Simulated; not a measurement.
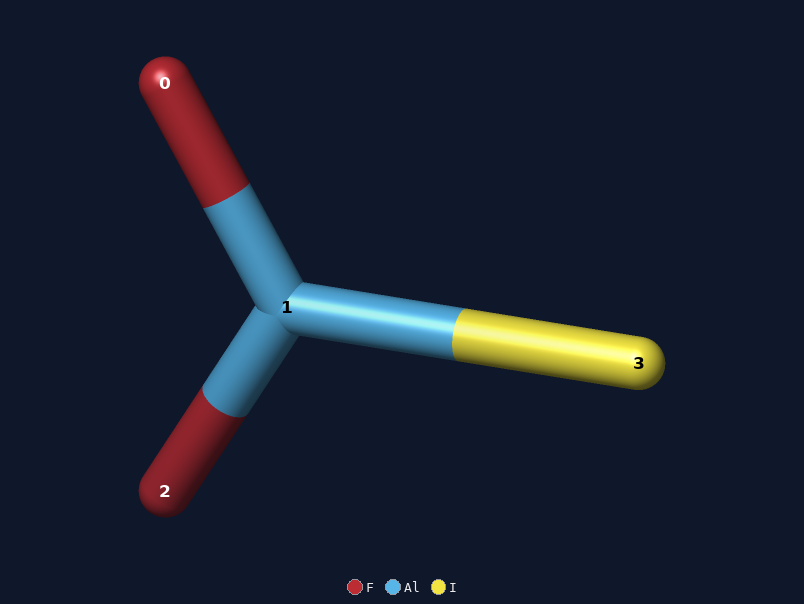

Starting geometry of the run. Atoms are numbered from 0, in the order of the input.

Input:

```yaml
crystal:
  periodic: [false, false, false]
  atoms:
    - {symbol: F, position_ang: [1.129270, 0.622705, 1.165166]}
    - {symbol: Al, position_ang: [0.143479, -0.114226, 0.091492]}
    - {symbol: F, position_ang: [0.299634, -1.724640, -0.131697]}
    - {symbol: I, position_ang: [-1.516882, 1.155862, -1.145262]}
basis:
  gaussian: {orbitals: def2-SVP}
hamiltonian: {xc: {name: r2SCAN}, dispersion: d4}
md: {timestep: 1 fs, n_steps: 20, ensemble: nve, temperature: 500, initial_velocities: maxwell_boltzmann, seed: 435}
```

Command:

```sh
dft run in.yaml --threads 2 --pin off --events-out ev --progress --plain --max-ram 31744MiB --backend cpu
```

Output (its end):

```
mean field -20130.74893256 eV, -739.7913781599 hartree, gradient 6.7e-6 eV, S^2 0.000000; 1 other end points of the search recorded, 0 dependent functions left out
the calculation of the forces begins
reference -20130.74894265 eV, -739.7913785305 hartree; 28, 28 occupied and 44, 44 virtual orbitals, 805 factors
md step    20: t =    20.00 fs  T =   167.3 K  F+E_penalty+E_count = -20130.76867857 eV  E_kin = 0.043245 eV  conserved = -20130.72543378 eV  (26 SCF iters)
Total energy: -20130.76868866 eV, -739.7921041831 hartree
Atom 0 at     1.103803     0.629306     1.239942 Å, force    -0.203300    -0.342413    -0.757239 eV/Å
Atom 1 at     0.243390    -0.108687     0.002512 Å, force    -0.375283    -0.291365     0.857989 eV/Å
Atom 2 at     0.268547    -1.784175    -0.077420 Å, force     0.181625     0.816727    -0.138450 eV/Å
Atom 3 at    -1.529658     1.162609    -1.145664 Å, force     0.396958    -0.182949     0.037700 eV/Å
Dipole moment:     0.031008     0.114958    -0.242691 e Å
```

The calculation finished and met its thresholds.

The run behind this (4 atoms in its input) took 32 s (wall time) on 2 threads of AMD EPYC 7R13. The host was shared, and the program was a development build.
